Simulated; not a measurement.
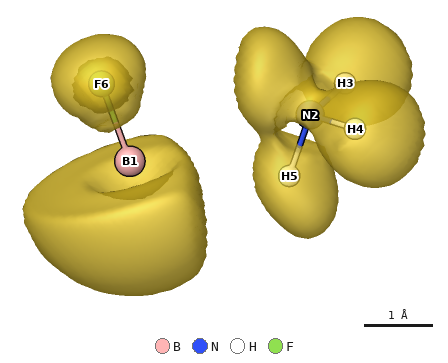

The picture shows: BF···NH3. Isosurface of the electron localisation function at 0.8 (yellow), seen across its widest extent. Core shells and regions of very low density are left out.

Not at a stationary point (largest force 1.1 eV/Å).

Level of theory: RHF/cc-pVDZ.

```yaml
atoms:
  - { symbol: B, position_ang: [-0.2528, -0.0672, -0.9785] }
  - { symbol: N, position_ang: [0.9836, 0.0381, 1.4784] }
  - { symbol: H, position_ang: [0.8981, 0.7480, 2.1885] }
  - { symbol: H, position_ang: [1.6498, -0.6341, 1.8235] }
  - { symbol: H, position_ang: [1.4151, 0.4818, 0.6577] }
  - { symbol: F, position_ang: [-1.3432, -0.5667, -0.5471] }
```

Q: What do the ELF domains correspond to?

A: The surface consists of one region on F in which the atom's valence shell and bonds are merged, one lobe on B, pointing away from the bonds (lone pairs) and one joined region spread over several atoms (H, N), in which their bonds and any lone pairs are merged.

Values along some short contacts:
B1···N2 (2.75 Å): the ELF dips to about 0.05 between them. B–F (1.27 Å): the ELF peaks at about 0.85 between the atoms, as expected for a short, strongly polar bond.

Time and hardware: the run behind this (6 atoms in its input) took 12 s of wall time on one thread of Arm Neoverse V1, with a peak memory of 0.11 GiB. The command was `dft run input.yaml --threads 1 --pin off --max-ram 2048MiB --backend cpu --events-out ev --progress --plain --runs-dir out`. The host was shared, so the time is rough. The program was a development build.
